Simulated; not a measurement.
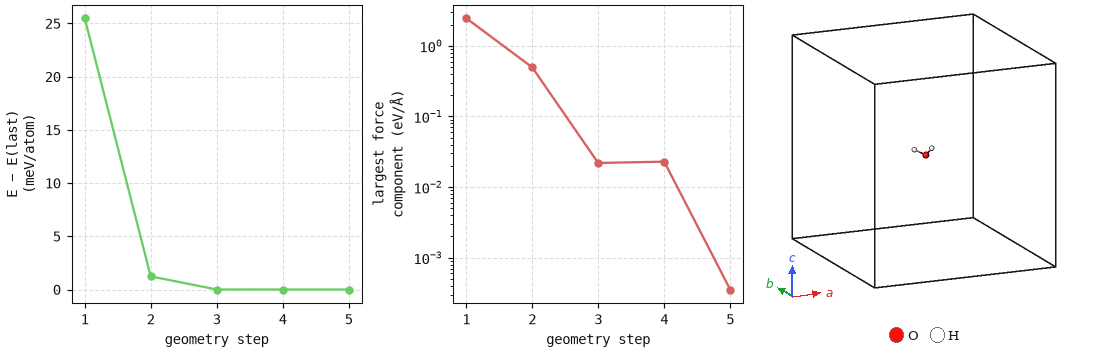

Beside the plot: the structure at the start.

History of a geometry optimisation. Only the atoms move.

System: H$_{2}$O (3 atoms in the cell).
Method: DFT PBEsol, scalar-relativistic, plane waves, PAW; cutoff 420 eV, 1×1×1 k-mesh, Gaussian smearing of 0.005 eV.

**How did the optimisation end?**

The optimisation met its thresholds at geometry 5, counting the start as the first. The energy fell by about 26 meV/atom from the first step to the last. The largest force component goes from about 2.5 eV/Å at the start to 4 × 10⁻⁴ eV/Å at the end.

Run time: the PBEsol relaxation behind this (3 atoms in its input) needed 11 s (wall time) on 4 threads (processor not recorded). The program was a development build.
